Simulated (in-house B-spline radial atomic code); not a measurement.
The closed-shell system Db³⁷⁺, [Xe] 4f14. All runs are linear response, non-relativistic, without spin-orbit coupling, computed with an in-house B-spline radial code. Wanted, and plotted below: the lowest ¹P (full response) and ³P (Tamm-Dancoff) excitations, 5p→5d, by B97-1, BLYP, PBE, PBEsol, TDHF and wB97X.

The ¹P energy runs from 161.5 eV (B97-1) to 161.9 eV (BLYP), the ³P energy from 129.2 eV (TDHF) to 130.0 eV (PBEsol). The gap between the two (full singlet less Tamm-Dancoff triplet) is smallest for PBEsol (31.8 eV) and largest for TDHF (32.5 eV). Relativity, absent here, matters at this nuclear charge. Spin-orbit splitting, absent here, is large and would split and mix these terms.

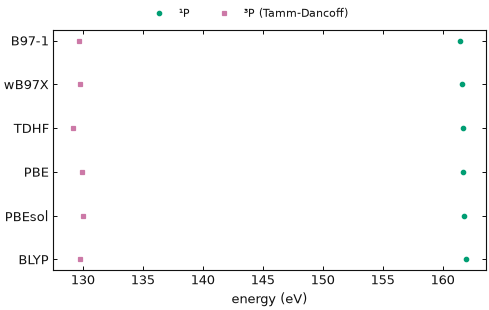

Time and hardware: 6 timed runs behind this took 4.1 to 6.1 s of wall time each (median 4.5 s), on one thread of Arm Neoverse N1. The hosts were shared with other jobs, which can slow a run.
